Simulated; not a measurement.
# SVWN5/6-31G(d) (spherical functions) run of C7H8 (cycloheptatriene)

What is the vertical ionisation energy of C7H8 (cycloheptatriene) at SVWN5/6-31G* (spherical functions)? 

Program for the calculation: unnamed code.

23 further runs of the same task are left out: 23 set aside as unsound or not needed. Runs told in other sessions of the task aren't counted.

### 1 The molecule

The species is C7H8 (15 atoms), meant as a singlet with charge 0. SMILES: `C1=CC=CCC=C1`. Geometry: relaxed at PBE0-D4/def2-TZVP.

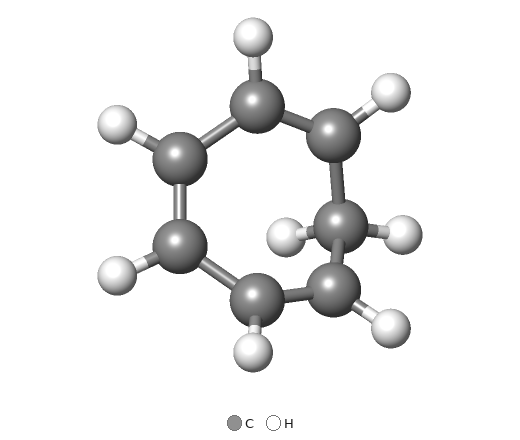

The structure, seen from a chosen angle (carbon grey, hydrogen white).

### 2 A single-point energy at SVWN5/6-31G(d) (spherical functions)

molecule.yaml

```yaml
crystal:
  periodic: [false, false, false]
  atoms:
    - symbol: C
      position_ang: [-0.835120, -0.078770, 1.392580]
    - symbol: C
      position_ang: [0.472550, -0.428390, 1.495360]
    - symbol: C
      position_ang: [1.333660, -0.768530, 0.397280]
    - symbol: C
      position_ang: [1.245670, -0.249970, -0.838600]
    - symbol: C
      position_ang: [0.327950, 0.892080, -1.137990]
    - symbol: C
      position_ang: [-1.067850, 0.368570, -1.020440]
    - symbol: C
      position_ang: [-1.580730, 0.010660, 0.168220]
    - symbol: H
      position_ang: [-1.400940, 0.004360, 2.316380]
    - symbol: H
      position_ang: [0.863310, -0.601020, 2.494350]
    - symbol: H
      position_ang: [2.093760, -1.520590, 0.591580]
    - symbol: H
      position_ang: [1.859820, -0.655060, -1.636960]
    - symbol: H
      position_ang: [0.516290, 1.305270, -2.128780]
    - symbol: H
      position_ang: [0.482450, 1.687460, -0.398080]
    - symbol: H
      position_ang: [-1.678030, 0.290820, -1.915020]
    - symbol: H
      position_ang: [-2.632790, -0.256880, 0.220090]
basis:
  gaussian:
    orbitals: 6-31G_st_-spherical.json
hamiltonian:
  xc: {name: SVWN5}
accuracy: high
output: {orbitals: {seedname: orbitals}}
```

The basis set 6-31G* is read from a file made from the Basis Set Exchange's data (not shown).

Run with:

```sh
$ dft run molecule.yaml --threads 1 --pin off --max-ram 3480MiB --events-out events.jsonl --progress --plain --runs-dir runs
```

The log of the run:

```text
Warning: RAYON_NUM_THREADS=1 ignored (pool sized by the plan → 1); use --threads N
Functional definition: SVWN5
  name "SVWN5"
  exchange = slater_x
  correlation = vwn5_c
2919 factors; integrals over basis functions are off by at most 3.1e-9 eV
mean field evaluation 1: about -7306.5058 eV, gradient 6.7e1 eV
mean field evaluation 2: about -7294.9179 eV, gradient 9.6e1 eV
mean field evaluation 4: about -7318.8629 eV, gradient 2.0e0 eV
mean field evaluation 8: about -7318.8498 eV, gradient 5.1e-1 eV
mean field evaluation 16: about -7318.8505 eV, gradient 9.4e-5 eV
mean field -7318.85047601 eV, -268.9627940984 hartree, gradient 4.5e-8 eV, S^2 0.000000; 0 other end points of the search recorded, 0 dependent functions left out
reference -7318.85047874 eV, -268.9627941986 hartree; 25, 25 occupied and 89, 89 virtual orbitals, 2919 factors
Total energy: -7318.85047874 eV, -268.9627941986 hartree
```

It took 17 s on 1 thread of Arm Neoverse N1, shared host; peak memory 0.41 GiB.

### 3 The doublet cation, same level

job.yaml

```yaml
crystal:
  periodic: [false, false, false]
  atoms:
    - {symbol: C, position_ang: [-0.835120, -0.078770, 1.392580]}
    - {symbol: C, position_ang: [0.472550, -0.428390, 1.495360]}
    - {symbol: C, position_ang: [1.333660, -0.768530, 0.397280]}
    - {symbol: C, position_ang: [1.245670, -0.249970, -0.838600]}
    - {symbol: C, position_ang: [0.327950, 0.892080, -1.137990]}
    - {symbol: C, position_ang: [-1.067850, 0.368570, -1.020440]}
    - {symbol: C, position_ang: [-1.580730, 0.010660, 0.168220]}
    - {symbol: H, position_ang: [-1.400940, 0.004360, 2.316380]}
    - {symbol: H, position_ang: [0.863310, -0.601020, 2.494350]}
    - {symbol: H, position_ang: [2.093760, -1.520590, 0.591580]}
    - {symbol: H, position_ang: [1.859820, -0.655060, -1.636960]}
    - {symbol: H, position_ang: [0.516290, 1.305270, -2.128780]}
    - {symbol: H, position_ang: [0.482450, 1.687460, -0.398080]}
    - {symbol: H, position_ang: [-1.678030, 0.290820, -1.915020]}
    - {symbol: H, position_ang: [-2.632790, -0.256880, 0.220090]}
basis:
  gaussian: {orbitals: 6-31G_st_-spherical.json}
total_charge: 1
magnetization: {spin_polarized: true, initial_magnetization: 1}
hamiltonian: {xc: {name: SVWN5}}
accuracy: high
output: {orbitals: {seedname: orbitals}}
```

The basis set 6-31G* is read from a file made from the Basis Set Exchange's data (not shown).

Run with:

```sh
$ dft run job.yaml --threads 1 --pin off --max-ram 3480MiB --events-out events.jsonl --progress --plain --runs-dir runs
```

The log of the run:

```text
Warning: RAYON_NUM_THREADS=1 ignored (pool sized by the plan → 1); use --threads N
[... 4 set-up lines as earlier in the session ...]
2920 factors; integrals over basis functions are off by at most 3.1e-9 eV
mean field evaluation 1: about -7294.9960 eV, gradient 5.4e1 eV
mean field evaluation 2: about -7283.5463 eV, gradient 7.3e1 eV
mean field evaluation 4: about -7310.1378 eV, gradient 9.8e0 eV
mean field evaluation 8: about -7310.7008 eV, gradient 2.7e-1 eV
mean field evaluation 16: about -7310.7012 eV, gradient 7.2e-4 eV
mean field evaluation 32: about -7309.8769 eV, gradient 1.3e-3 eV
mean field -7310.70121499 eV, -268.6633142795 hartree, gradient 6.0e-8 eV, S^2 0.752652; 1 other end points of the search recorded, 0 dependent functions left out
reference -7310.70121752 eV, -268.6633143727 hartree; 25, 24 occupied and 89, 90 virtual orbitals, 2920 factors
Total energy: -7310.70121752 eV, -268.6633143727 hartree
```

Wall time 25 s (1 thread of Arm Neoverse N1, shared host); peak memory 0.47 GiB.

### 4 What came out

Level: SVWN5/6-31G* (spherical functions).

| quantity | value |
| --- | --- |
| singlet C7H8: total energy | -268.96279 Eh |
| singlet C7H8: HOMO energy | -5.24 eV |
| singlet C7H8: LUMO energy | -1.60 eV |
| singlet C7H8: HOMO–LUMO gap | 3.65 eV |
| doublet cation: total energy | -268.66331 Eh |
| doublet cation: HOMO energy (highest over α and β) | -11.56 eV |
| doublet cation: LUMO energy (lowest over α and β) | -11.07 eV |
| doublet cation: ⟨S²⟩ | 0.753 |
| vertical ionisation energy (to the doublet cation) | 8.149 eV |

Removing an electron at fixed nuclei costs 8.15 eV (786 kJ/mol). The negative HOMO energy of the first species, 5.24 eV, lies 2.91 eV below that difference.
